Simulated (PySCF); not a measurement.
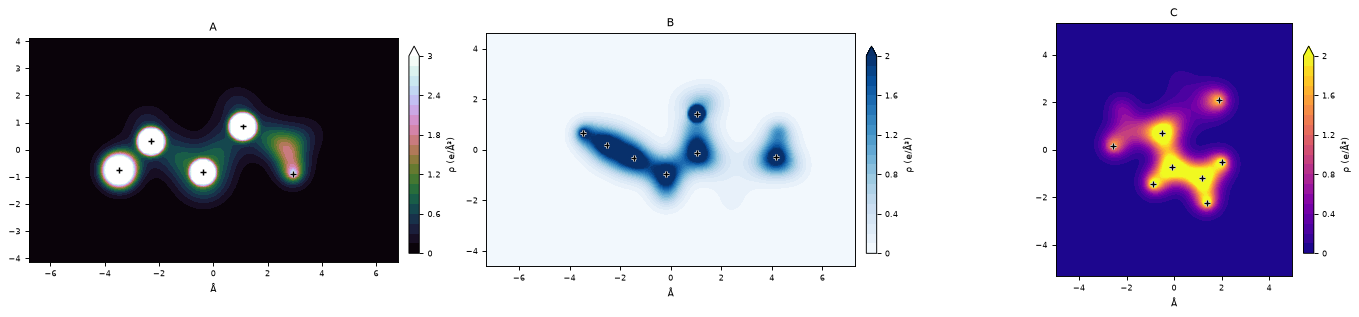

The total electron density of 3 systems, each on a plane through atoms (crosses mark nuclei in the plane).

Method: PBE0/pcSseg-1, SCF density, gas phase, non-relativistic in PySCF 2.14.0.

System 1: C5H13FSi2 (SMILES C=CC([SiH3])([SiH3])CCF), the plane of atoms C2, C1 and H10. Geometry: GFN2-xTB.

```xyz
21

C    -1.3543   -0.0825   -2.0296
C    -0.8449   -0.6416   -0.9441
C    -0.2333    0.0630    0.2194
Si   -1.6688    0.3485    1.4632
Si    0.5730    1.7387   -0.2594
C     0.7932   -0.8592    0.8880
C     1.9898   -1.1688   -0.0002
F     2.8408   -0.0883   -0.0607
H    -1.3379    0.9830   -2.1844
H    -1.8104   -0.6717   -2.8077
H    -0.8983   -1.7225   -0.8443
H    -2.6835    1.1982    0.8477
H    -1.1413    0.9553    2.6868
H    -2.2618   -0.9499    1.8016
H     1.3216    1.6032   -1.5061
H     1.4267    2.1683    0.8456
H    -0.4778    2.7462   -0.4461
H     0.3274   -1.8135    1.1530
H     1.1660   -0.4056    1.8089
H     1.6830   -1.3832   -1.0288
H     2.5818   -2.0007    0.3970
```

System 2: C2H8FPSi2 (SMILES C=C[SiH2]P[SiH2]F), the plane of atoms Si3, P4 and Si5. Geometry: GFN2-xTB.

```yaml
atoms:
  - { symbol: C, position_ang: [-2.9723, 0.3521, -1.0292] }
  - { symbol: C, position_ang: [-2.0917, 0.7321, -0.1169] }
  - { symbol: Si, position_ang: [-0.2393, 0.8973, -0.4076] }
  - { symbol: P, position_ang: [0.7369, 0.1454, 1.4628] }
  - { symbol: Si, position_ang: [2.8351, -0.0547, 0.7590] }
  - { symbol: F, position_ang: [3.6654, -0.7660, 1.9386] }
  - { symbol: H, position_ang: [-2.6739, 0.1092, -2.0359] }
  - { symbol: H, position_ang: [-4.0277, 0.2663, -0.8197] }
  - { symbol: H, position_ang: [-2.4476, 0.9617, 0.8815] }
  - { symbol: H, position_ang: [0.1567, 2.3050, -0.5315] }
  - { symbol: H, position_ang: [0.1514, 0.1850, -1.6322] }
  - { symbol: H, position_ang: [0.3991, -1.1834, 1.2842] }
  - { symbol: H, position_ang: [3.0642, -0.9284, -0.3849] }
  - { symbol: H, position_ang: [3.4433, 1.2580, 0.6098] }
```

System 3: C7H13BSi, the plane of atoms C2, C7 and C8. Geometry: GFN2-xTB.

```xyz
22

B     0.3955   -1.6791   -0.0800
C     0.5482   -0.1690    0.1941
Si   -1.1603    0.6822    0.2985
C    -2.1382    0.3975   -1.3056
C    -2.1158    0.0205    1.8031
C     1.6154    0.4176    1.0704
C     1.6408    0.6900   -0.4113
C     2.6420    0.0703   -1.2161
C     3.4806   -0.4632   -1.8860
H     0.2795   -2.0731   -1.1769
H     0.3221   -2.4325    0.8148
H    -0.9065    2.1288    0.4756
H    -1.5904    0.7497   -2.1744
H    -2.3432   -0.6587   -1.4555
H    -3.0900    0.9192   -1.2817
H    -1.5477    0.1373    2.7210
H    -2.3408   -1.0362    1.6911
H    -3.0570    0.5463    1.9301
H     2.3680   -0.2482    1.4698
H     1.3795    1.2465    1.7240
H     1.3932    1.6979   -0.7305
H     4.2149   -0.9246   -2.4756
```

Q: Match each panel to its system.

A: Panel A is system 2, C2H8FPSi2: the plane holds Si, P, F and H. Si–F (1.61 Å): ρ at the midpoint is about 1.1 e/Å³. Panel B is system 3, C7H13BSi: the plane holds B, C and H. C–C (1.20 Å): ρ at the midpoint is about 2.7 e/Å³. Panel C is system 1, C5H13FSi2: the plane holds C and H. C–C (1.32 Å): ρ at the midpoint is about 2.3 e/Å³.

Time and hardware: 3 timed runs behind this (PBE0/pcSseg-1 NMR shielding; inputs of 14 to 22 atoms) took 44 to 99 s of wall time each, on one thread of Arm Neoverse N1. The hosts were shared with other jobs, which can slow a run.
